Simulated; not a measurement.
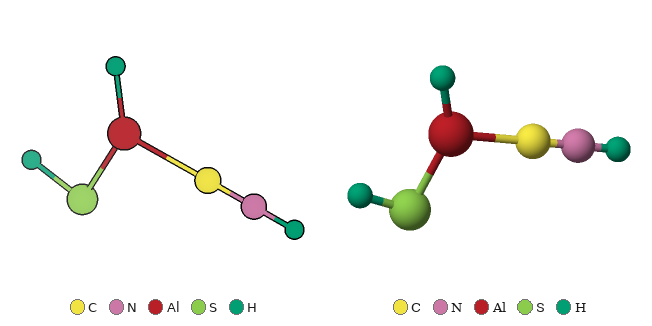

Source: calculation with the program.

Both panels show the same species.

Charge +1, singlet.

Identify the structure.

Formula CH₃AlNS⁺. This geometry has Cs symmetry. All atoms lie on one plane. Coordination: 1 C linear; 1 N linear; 1 Al trigonal planar; 1 S bent.

Timing: a run of the PBE0-D4/def2-TZVP calculation behind this (7 atoms in its input) took 29 s of wall time on 2 threads of Arm Neoverse V2. The host was shared, so the time is rough. The program was a development build.
